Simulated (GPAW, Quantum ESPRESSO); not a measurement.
# Core-hole calculation of the C K edge in MgNi3C (Pm-3m), part 2 of 4

Aim: the C K edge of MgNi3C (Pm-3m) by two routes, a Lanczos recursion (XSpectra) and a sum over empty bands (GPAW), to see which features are robust.

Quantum ESPRESSO 7.5 and GPAW 26.7.0; core-hole supercells, plane-wave PAW LDA.

So far. Step 2 (Ground state of the crystal (Quantum ESPRESSO)): The mesh shows no gap, so the system is treated as a metal and the core electron is put at the Fermi level (neutral cell). Step 3 (Spectrum without a core hole, C atom 5 (Quantum …): Main maxima below 24 eV (height): 0.7 eV (1.10), 4.4 eV (1.89), 7.5 eV (1.79), 8.3 eV (1.77), 17.6 eV (1.84) and 21.4 eV (1.07).

### Step 6. The atom with a core hole (Quantum ESPRESSO)

Level of this step: all-electron atom with a core hole and its PAW potential, LDA, scalar-relativistic (Quantum ESPRESSO).

The final state has one core electron fewer, so a PAW data set is made for an atom with that hole.

File C.lda-n-kjpaw-1sch.ld1.in:

```
&input
   title='C', zed=6., rel=1, iswitch=3, dft='PZ',
   config='1s1 2s2 2p3'
/
&inputp
   file_pseudopw='C.lda-n-kjpaw-1sch.UPF', author='',
   lpaw=.true.,
   pseudotype=3,
   lloc=-1,
   rcloc=0.9,
   which_augfun='PSQ',
   rmatch_augfun_nc=.true.,
   nlcc=.true.,
   new_core_ps=.true.,
   rcore=0.7,
   tm=.true.,
   zval=5,
   lgipaw_reconstruction=.true., use_paw_as_gipaw=.true.
/
4
2S  1  0  2.00  0.00  1.00  1.20  0.0
2S  1  0  0.00  3.00  1.00  1.20  0.0
2P  2  1  3.00  0.00  0.90  1.40  0.0
2P  2  1  0.00  0.05  0.90  1.40  0.0
```

On the command line:

```sh
> ld1.x < C.lda-n-kjpaw-1sch.ld1.in > C.lda-n-kjpaw-1sch.ld1.out
```

Log:

```text
     [... banner and references ...]
PAW data will be used for GIPAW calculation
     --------------------------- All-electron run ----------------------------

     C
     scalar relativistic calculation

     atomic number is  6.00
     dft =PZ   lsd =0 sic =0 latt =0  beta=0.20 tr2=1.0E-14
     Exchange-correlation= PZ
                           (   1   1   0   0   0   0   0)
     mesh =1073 r(mesh) = 100.30751 a.u. xmin = -7.00 dx = 0.01250
     1 Ry =  13.60569312 eV, c = 137.03599908

     n l     nl                  e(Ry)          e(Ha)          e(eV)
     1 0     1S 1( 1.00)       -23.2328       -11.6164      -316.0979
     2 0     2S 1( 2.00)        -1.1818        -0.5909       -16.0797
     2 1     2P 1( 3.00)        -0.5717        -0.2859        -7.7784

     final scf error:  6.3E-15 reached in  32 iterations

     Etot =     -53.774043 Ry,     -26.887022 Ha,    -731.633133 eV

     Ekin =      53.372641 Ry,      26.686321 Ha,     726.171780 eV
     Encl =    -128.611913 Ry,     -64.305957 Ha,   -1749.854222 eV
     Eh   =      28.740609 Ry,      14.370304 Ha,     391.035902 eV
     Exc  =      -7.275380 Ry,      -3.637690 Ha,     -98.986593 eV

     normalization and overlap integrals

     s(1S/1S) =  1.000000  <r> =   0.2594  <r2> =    0.0906  r(max) =   0.1688
     s(1S/2S) = -0.000134
     s(2S/2S) =  1.000000  <r> =   1.4319  <r2> =    2.4901  r(max) =   1.1005
     s(2P/2P) =  1.000000  <r> =   1.4619  <r2> =    2.8072  r(max) =   0.9712

     ------------------------ End of All-electron run ------------------------

     --------------------- Generating PAW atomic setup --------------------

      Generating local potential from pseudized AE potential:
      Matching radius rcloc =   0.9000

[...]
(   1   1   0   0   0   0   0)
     mesh =1073 r(mesh) = 100.30751 a.u. xmin = -7.00 dx = 0.01250
     1 Ry =  13.60569312 eV, c = 137.03599908

     n l     nl                  e(Ry)          e(Ha)          e(eV)
[...]
final scf error:  6.3E-15 reached in  32 iterations

     Etot =     -53.774043 Ry,     -26.887022 Ha,    -731.633133 eV

     Ekin =      53.372641 Ry,      26.686321 Ha,     726.171780 eV
     Encl =    -128.611913 Ry,     -64.305957 Ha,   -1749.854222 eV
     Eh   =      28.740609 Ry,      14.370304 Ha,     391.035902 eV
     Exc  =      -7.275380 Ry,      -3.637690 Ha,     -98.986593 eV

     normalization and overlap integrals

     s(1S/1S) =  1.000000  <r> =   0.2594  <r2> =    0.0906  r(max) =   0.1688
     s(1S/2S) = -0.000134
     s(2S/2S) =  1.000000  <r> =   1.4319  <r2> =    2.4901  r(max) =   1.1005
     s(2P/2P) =  1.000000  <r> =   1.4619  <r2> =    2.8072  r(max) =   0.9712

     ------------------------ End of All-electron run ------------------------

     ---------------------- Testing the pseudopotential ----------------------

     C
     scalar relativistic calculation

     atomic number is  6.00   valence charge is  5.00
     dft = SLA  PZ   NOGX NOGC   lsd =0 sic =0 latt =0  beta=0.20 tr2=1.0E-14
     mesh =1073 r(mesh) = 100.30751 xmin = -7.00 dx = 0.01250

     n l     nl             e AE (Ry)        e PS (Ry)    De AE-PS (Ry)
     1 0     2S   1( 2.00)       -1.18184       -1.18185        0.00001
     2 1     2P   1( 3.00)       -0.57170       -0.57171        0.00000

     eps = 2.8E-17  iter =  4

     Etot =     -53.774043 Ry,     -26.887022 Ha,    -731.633133 eV
     Etotps =   -21.421566 Ry,     -10.710783 Ha,    -291.455247 eV

     Ekin =      19.252164 Ry,       9.626082 Ha,     261.939038 eV
     Encl =     -49.305716 Ry,     -24.652858 Ha,    -670.838446 eV
     Ehrt =      15.907365 Ry,       7.953682 Ha,     216.430725 eV
     Ecxc =      -7.275378 Ry,      -3.637689 Ha,     -98.986565 eV
     (Ecc =      -0.299787 Ry,      -0.149894 Ha,      -4.078811 eV)

     ---------------------- End of pseudopotential test ----------------------
```

Wall time 0.66 s (1 MPI rank of Arm Neoverse V1, shared host); peak memory 0.12 GiB.

Removing the core electron and adding it to the valence shell costs the free atom 287.2 eV.

### Step 7. Supercell with XCH, C atom 5 (Quantum ESPRESSO)

The holes are 5.4 Å apart. The excited electron is kept in the cell, where it fills the lowest empty states and screens the hole.

File scf.in:

```
&control
   calculation='scf', prefix='x', pseudo_dir='../pp', outdir='tmp', tprnfor=.true.
/
&system
   ibrav=0, nat=10, ntyp=4, nbnd=61
   ecutwfc=58, ecutrho=430
   occupations='smearing', smearing='mv', degauss=0.015
   nspin=2
   starting_magnetization(1)=0.20
/
&electrons
   conv_thr=1.0e-07, electron_maxstep=120
   mixing_beta=0.3, mixing_mode='local-TF'
/
ATOMIC_SPECIES
Ni 1.0 Ni.lda-n-kjpaw.UPF
Mg 1.0 Mg.lda-spnl-kjpaw.UPF
C0 1.0 C.lda-n-kjpaw-1sch.UPF
C 1.0 C.lda-n-kjpaw.UPF
CELL_PARAMETERS angstrom
  3.80890000 0.00000000 3.80890000
  0.00000000 3.80890000 3.80890000
  -3.80890000 0.00000000 3.80890000
ATOMIC_POSITIONS crystal
Ni   0.00000000 0.50000000 0.50000000
Ni   0.50000000 0.50000000 0.00000000
Ni   0.50000000 0.00000000 0.00000000
Ni   0.00000000 0.00000000 0.50000000
Ni   0.00000000 0.50000000 0.00000000
Ni   0.50000000 0.50000000 0.50000000
Mg   0.00000000 0.00000000 0.00000000
Mg   0.50000000 0.00000000 0.50000000
C0   0.25000000 0.50000000 0.75000000
C    0.75000000 0.50000000 0.25000000
K_POINTS automatic
7 7 7 0 0 0
```

On the command line:

```sh
> OMP_NUM_THREADS=1 mpirun --oversubscribe --bind-to none -np 4 pw.x -nk 4 -in scf.in > scf.out
```

Log:

```text
     [... banner and references ...]
[banner, memory and clock lines left out]
using ibrav=0 with symmetry is DISCOURAGED, use correct ibrav instead

     G-vector sticks info

     bravais-lattice index     =            0
     lattice parameter (alat)  =      10.1792  a.u.
     unit-cell volume          =     745.8050 (a.u.)^3
     number of atoms/cell      =           10
     number of atomic types    =            4
     number of electrons       =        89.00
     number of Kohn-Sham states=           61
     kinetic-energy cutoff     =      58.0000  Ry
     charge density cutoff     =     430.0000  Ry
     scf convergence threshold =      1.0E-07
     mixing beta               =       0.3000
     number of iterations used =            8  local-TF  mixing
     Exchange-correlation= SLA  PZ   NOGX NOGC
                           (   1   1   0   0   0   0   0)

     celldm(1)=  10.179195  celldm(2)=   0.000000  celldm(3)=   0.000000
     celldm(4)=   0.000000  celldm(5)=   0.000000  celldm(6)=   0.000000

     crystal axes: (cart. coord. in units of alat)
               a(1) = (   0.707107   0.000000   0.707107 )
               a(2) = (   0.000000   0.707107   0.707107 )
               a(3) = (  -0.707107   0.000000   0.707107 )

     reciprocal axes: (cart. coord. in units 2 pi/alat)
               b(1) = (  0.707107 -0.707107  0.707107 )
               b(2) = (  0.000000  1.414214 -0.000000 )
               b(3) = ( -0.707107 -0.707107  0.707107 )

     PseudoPot. #1 for Ni:     Pseudo is Projector augmented-wave + core cor, Zval = 10.0

[...]
7.2092   7.6193   8.1511   8.1511   8.1511   8.4120   8.4120   9.0474
     9.0474   9.0474   9.4154   9.4154   9.4154   9.8297   9.8297  10.1214
    10.1214  10.1214  10.3743  10.3743  10.3743  10.4216  10.4216  10.8012
    10.8012  10.8012  10.8396  10.8396  10.8396  11.0358  12.4839  12.4839
    12.4839  14.3125  15.9997  16.0754  16.0754  16.0754  16.4387  16.4387
    19.9643  19.9643  19.9643  23.0195  23.0195

     [... bands of 39 further k-points ...]

     the Fermi energy is    11.4587 ev

!    total energy              =   -1404.45618150 Ry
     total all-electron energy =    -19148.680631 Ry
     estimated scf accuracy    <       0.00000009 Ry
     smearing contrib. (-TS)   =       0.00328798 Ry
     internal energy E=F+TS    =   -1404.45946948 Ry

     The total energy is F=E-TS. E is the sum of the following terms:
     one-electron contribution =    -269.85424900 Ry
     hartree contribution      =     229.25169809 Ry
     xc contribution           =    -290.63603732 Ry
     ewald contribution        =    -552.92424960 Ry
     one-center paw contrib.   =    -520.29663165 Ry

     total magnetization       =     0.00 Bohr mag/cell
     absolute magnetization    =     0.00 Bohr mag/cell

     convergence has been achieved in  14 iterations

     Forces acting on atoms (cartesian axes, Ry/au):

     atom    1 type  1   force =    -0.00000000   -0.00000000   -0.00029464
     atom    2 type  1   force =    -0.00000000   -0.00000000    0.00029464
     atom    3 type  1   force =     0.00000000   -0.00029464    0.00000000
[...]
atom    9 type  3   force =     0.00000000    0.00000000   -0.00000000
     atom   10 type  4   force =     0.00000000   -0.00000000   -0.00000000

     Total force =     0.000722     Total SCF correction =     0.000340
     SCF correction compared to forces is large: reduce conv_thr to get better values

     XML data file, charge density, pseudopotentials, collected wavefunctions
```

Wall time 2.1 min (4 MPI ranks); peak memory 0.32 GiB; 8.6 min of CPU time.

Energy with the hole: -260531.072 eV, cores included.

### Step 8. Spectrum with XCH, C atom 5 (Quantum ESPRESSO)

The Lanczos recursion gives the spectrum without computing empty bands; each polarisation needs a run of its own on the full k mesh. xe0 is set between filled and empty states, and states below it are cut, here at the Fermi level, which holds the excited electron. The file of filecore holds the core orbital, taken from the hole-free data set.

File xspectra.in:

```
&input_xspectra
   calculation='xanes_dipole', edge='K'
   prefix='x', outdir='tmp', xiabs=3, xe0=11.4587
   xonly_plot=.false., x_save_file='xanes.sav'
   xniter=3000, xcheck_conv=20, xerror=0.005
   xcoordcrys=.false., xepsilon(1)=1, xepsilon(2)=0, xepsilon(3)=0
/
&plot
   xnepoint=413, xemin=-10, xemax=45, terminator=.true., cut_occ_states=.true.
   xgamma=0.4
/
&pseudos
   filecore='../C.wfc'
/
&cut_occ
   cut_desmooth=0.1, cut_stepl=0.05, cut_stepu=0.05, cut_ierror=1e-5
/
8 8 8 0 0 0
```

On the command line:

```sh
> OMP_NUM_THREADS=1 mpirun --oversubscribe --bind-to none -np 4 xspectra.x -nk 4 -in xspectra.in > xspectra.out
```

Log:

```text
     [... banner and references ...]
Reading input_file

     calculation: xanes_dipole

     xepsilon  [cartesian coordinates]:   1.000000   0.000000   0.000000

     xonly_plot: FALSE
        => complete calculation: Lanczos + spectrum plot

     filecore (core-wavefunction file): ../C.wfc

     main plot parameters:
        cut_occ_states: TRUE
        gamma_mode:  constant
        -> using xgamma [eV]:  0.40
        xemin [eV]: -10.00
        xemax [eV]:  45.00
        xnepoint:  413
        xe0 [eV]:  11.458700 (energy zero read in input file)

     WARNING: variable ef_r is obsolete

                      Reading SCF save directory: x.save

     tmp/x.save/

     Exchange-correlation= PZ
                           (   1   1   0   0   0   0   0)

     G-vector sticks info

                           Getting the Fermi energy

     From SCF save directory (spin polarized work):
        ehomo [eV]:   11.8052 (highest occupied level:max of up and down)
        elumo [eV]:   11.8262 (lowest occupied level:min of up and down)
        ef    [eV]:   11.8052

     -> ef (in eV) will be written in x_save_file

                           Energy zero of the spectrum

     -> ef will NOT be used as energy zero of the spectrum
       (because xe0 read in input file)

     G-vector sticks info

     bravais-lattice index     =            0
     lattice parameter (alat)  =      10.1792  a.u.
     unit-cell volume          =     745.8050 (a.u.)^3
     number of atoms/cell      =           10
     number of atomic types    =            4
     number of electrons       =        89.00
     number of Kohn-Sham states=           61
     kinetic-energy cutoff     =      58.0000  Ry
     charge density cutoff     =     430.0000  Ry
     Exchange-correlation= PZ
                           (   1   1   0   0   0   0   0)

     celldm(1)=  10.179195  celldm(2)=   0.000000  celldm(3)=   0.000000
     celldm(4)=   0.000000  celldm(5)=   0.000000  celldm(6)=   0.000000

     crystal axes: (cart. coord. in units of alat)
               a(1) = (   0.707107   0.000000   0.707107 )
               a(2) = (   0.000000   0.707107   0.707107 )
               a(3) = (  -0.707107   0.000000   0.707107 )

     reciprocal axes: (cart. coord. in units 2 pi/alat)
               b(1) = (  0.707107 -0.707107  0.707107 )
               b(2) = (  0.000000  1.414214 -0.000000 )
               b(3) = ( -0.707107 -0.707107  0.707107 )

     PseudoPot. #1 for Ni:     Pseudo is Projector augmented-wave + core cor, Zval = 10.0

     PseudoPot. #2 for Mg:     Pseudo is Projector augmented-wave + core cor, Zval = 10.0

     ../pp/C.lda-n-kjpaw-1sch.UPF
     Pseudo is Projector augmented-wave + core cor, Zval =  5.0
     Shape of augmentation charge: PSQ
     Using radial grid of 1073 points,  4 beta functions with:
                l(1) =   0
                l(2) =   0
                l(3) =   1
                l(4) =   1
     Q(r) pseudized with 0 coefficients

     ../pp/C.lda-n-kjpaw.UPF
     Pseudo is Projector augmented-wave + core cor, Zval =  4.0
     Shape of augmentation charge: PSQ
     Using radial grid of 1073 points,  4 beta functions with:
                l(1) =   0
                l(2) =   0
                l(3) =   1
                l(4) =   1
     Q(r) pseudized with 0 coefficients

     atomic species   valence    mass     pseudopotential
     Ni               10.00     1.00000     Ni( 1.00)
     Mg               10.00     1.00000     Mg( 1.00)
     C0                5.00     1.00000     C ( 1.00)
     C                 4.00     1.00000     C ( 1.00)

     Starting magnetic structure
     atomic species   magnetization
     Ni              0.200
     Mg              0.000
     C0              0.000
     C               0.000

     48 Sym. Ops., with inversion, found

   Cartesian axes

     site n.     atom                  positions (alat units)
         1        Ni     tau(   1) = (  -0.3535534   0.3535534   0.7071068  )
         2        Ni     tau(   2) = (   0.3535534   0.3535534   0.7071068  )
[...]
8        Mg     tau(   8) = (   0.0000000   0.0000000   0.7071068  )
         9        C0     tau(   9) = (  -0.3535534   0.3535534   1.0606602  )
        10        C      tau(  10) = (   0.3535534   0.3535534   1.0606602  )

     number of k points=   512  Marzari-Vanderbilt smearing, width (Ry)=  0.0150

     Number of k-points >= 100: set verbosity='high' to print them.

     Dense  grid:   112123 G-vectors     FFT dimensions: (  72,  72,  72)

     Smooth grid:    44399 G-vectors     FFT dimensions: (  50,  50,  50)

     The potential is recalculated from file :
     tmp/x.save/charge-density

     Starting wfcs are   72 atomic wfcs
     Checking if some PAW data can be deallocated...

               Reading core wavefunction file for the absorbing atom

     ../C.wfc successfully read

                              Attributing the PAW radii
                     for the absorbing atom [units: Bohr radius]

        PAW proj 1: r_paw(l= 0)= 1.80  (1.5*r_cut)
        PAW proj 2: r_paw(l= 0)= 1.80  (1.5*r_cut)
        PAW proj 3: r_paw(l= 1)= 2.10  (1.5*r_cut)
        PAW proj 4: r_paw(l= 1)= 2.10  (1.5*r_cut)

        NB: The calculation will not necessary use all these r_paw values.
            - For a edge in the electric-dipole approximation,
              only the r_paw(l=1) values are used.
            - For a K edge in the electric-quadrupole approximation,
              only the r_paw(l=2) values are used.

            - For a L2 or L3 edge in the electric-quadrupole approximation,

              all projectors (s, p and d) are used.

     init_gipaw_1: projectors nearly linearly dependent:
     ntyp =  4, l/n1/n2 =  1 2 1  0.99384611

                          Starting XANES calculation
                     in the electric dipole approximation

     Method of calculation based on the Lanczos recursion algorithm
        - STEP 1: Construction of a kpoint-dependent Lanczos basis,
          in which the Hamiltonian is tridiagonal (each 'iter'
          corresponds to the calculation of one more Lanczos vector)
        - STEP 2: Calculation of the cross-section as a continued fraction
          averaged over the k-points.

     ... Begin STEP 1 ...

        Radial transition matrix element(s) used in the calculation of the
        initial vector of the Lanczos basis (|tilde{phi}_abs> normalized)
        | For PAW proj. (l=1) #1: radial matrix element =   0.223614813
        | For PAW proj. (l=1) #2: radial matrix element =   0.258003909

NB: the   256 k-point are not all listed below because npool=  4
        |-------------------------------------------------------------
        ! k-point #     1:  ( 0.0000,  0.0000,  0.0000),  0.0020,   1
        |-------------------------------------------------------------
 okvan= T
        |   Norm of the initial Lanczos vector: 0.17340365E+00
        |   Estimated error at iter     20:   1.00588230
        |   Estimated error at iter     40:   0.87967489
        |   Estimated error at iter     60:   0.70204690
        |   Estimated error at iter     80:   0.40208137
        |   Estimated error at iter    100:   0.09803846
[...]
!   => CONVERGED at iter    140 with error=  0.00003481
        |-------------------------------------------------------------
        ! k-point #     2:  (-0.0884, -0.0884,  0.0884),  0.0020,   1
        |-------------------------------------------------------------
 okvan= T
        |   Norm of the initial Lanczos vector: 0.17340366E+00
[...]
!   => CONVERGED at iter    440 with error=  0.00480019
        |-------------------------------------------------------------
     [... 253 further k-points ...]
        ! k-point #   256:  (-0.3536,  0.3536,  0.8839),  0.0020,   1
        |-------------------------------------------------------------
 okvan= T
        |   Norm of the initial Lanczos vector: 0.17340339E+00
[...]
|   Estimated error at iter    560:   0.01360281
        |   Estimated error at iter    580:   0.01112833
        |   Estimated error at iter    600:   0.00580650
        !   => CONVERGED at iter    620 with error=  0.00389090

     Results of STEP 1 successfully written in x_save_file
     x_save_file name:
     ->  xanes.sav
     x_save_file version:  2

     ... End STEP 1 ...

     ... Begin STEP 2 ...

     The spectrum is calculated using the following parameters:
        xe0 [eV]:   11.4587
        the occupied states are elimintate from the spectrum
        xemin [eV]: -10.00
        xemax [eV]:  45.00
        xnepoint:  413
        constant broadening parameter [eV]:    0.400
        Core level energy [eV]:  -284.2
         (from electron binding energy of neutral atoms in X-ray data booklet)

     Cross-section successfully written in xanes.dat

     ... End STEP 2 ...

                                END JOB XSpectra
```

Wall time 14 min (4 MPI ranks); peak memory 0.2 GiB.

The C K spectrum, C atom 5, excited-electron core hole (neutral cell) (energy from the energy zero of the input (xe0, at the border of filled and empty states); intensity scaled to a mean of 1 over the first 20 eV; the points at xe0, where the cut of filled states can leave a spike, are interpolated):

```
E (eV)  intensity
  -2.0       0.08
  -0.5       0.36
   1.0       0.86
   2.5       1.51
   4.0       2.16
   5.5       1.13
   7.0       1.55
   8.5       0.75
  10.0       0.31
  11.5       0.30
  13.0       0.46
  14.5       0.79
  16.0       1.65
  17.5       1.22
  19.0       0.54
  20.5       0.92
  22.0       0.81
  23.5       0.43
  25.0       0.58
  26.5       0.61
  28.0       0.45
  29.5       0.27
  31.0       0.22
```

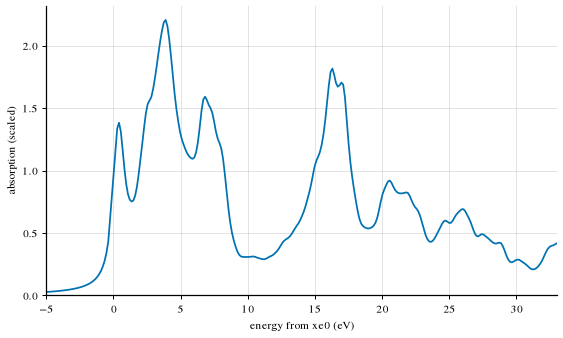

The C K edge, C atom 5, excited-electron core hole (neutral cell): main maxima at 3.9, 6.8 and 16.3 eV.

Main maxima below 24 eV (height): 0.4 eV (1.38), 3.9 eV (2.21), 6.8 eV (1.59), 16.3 eV (1.82) and 20.6 eV (0.92). 

The total-energy difference is 286.59 eV. One term is added: -6.67 eV, since the hole is spin-paired here and a spin-polarised one costs that much less in the free atom (computed apart). The photon energy is then 279.92 eV. The functional leaves an error in such absolute values: in the free atom LDA prices this hole 2.9 eV below PBE (computed apart), and PBE is itself good to a few eV.

[end of part 2 of 4]

[Banner, clock and machine lines of the logs are left out without a mark of their own.]

[Logs are printed without paths, hosts, clocks, repeated set-up lines and the standing remarks that a program may print on its own settings, such as how far it seeks lower states.]

[Hosts, paths, dates, database ids (printed as entryN), source tags and the programs' standing remarks are cut or masked in the printed files.]

[Lists of maxima count a maximum above −3 eV only where it reaches 4 % of the highest in the window and stands out from its surroundings by 2 % of it (1.5 % where it reaches 55 %); shoulders and weaker maxima are passed over, and of the rest the first, up to two pre-edge ones and the few strongest are named.]
